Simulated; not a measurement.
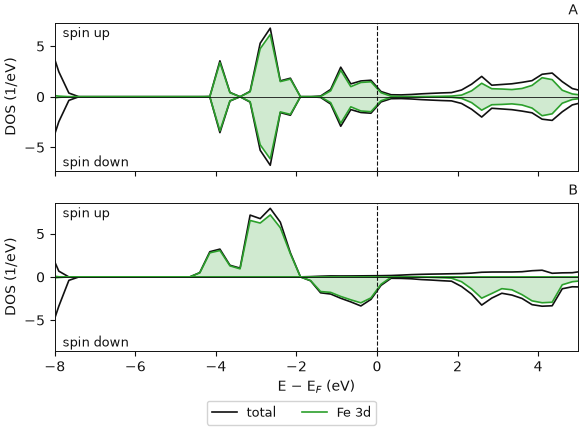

Spin-resolved densities of states of LiFe₂F₃, space group P-3m1, 6 atoms in the cell, a structure borrowed from another compound, in two magnetic states on the same cell (spin down negative; each from its own Fermi level). DFT with r2SCAN, PAW plane waves, Ueff = 1.96 eV on Fe d, spin-polarised, 7×7×3 k mesh, 500 eV cutoff.

> Which panel is which state: ferromagnetic and antiferromagnetic?

A is antiferromagnetic (net moment 0.0 μB, local moments 6.3 μB in all, metal); B is ferromagnetic (net moment 6.3 μB, local moments 6.4 μB in all, metal). Unequal spin channels mark a net moment; equal ones mean that moments cancel or are absent.

> Which of these states is lowest in energy?

The two lowest lie within 2 meV an atom, the ferromagnetic one lower, which is too close to call at this level.

The structure was built from a prototype or by substitution, so it need not be a known phase.

Of two timed runs behind this (inputs of 6 atoms), the shorter took 3.1 min of wall time and the longer 3.6 min, on one thread (processor not recorded). The program was a development build.
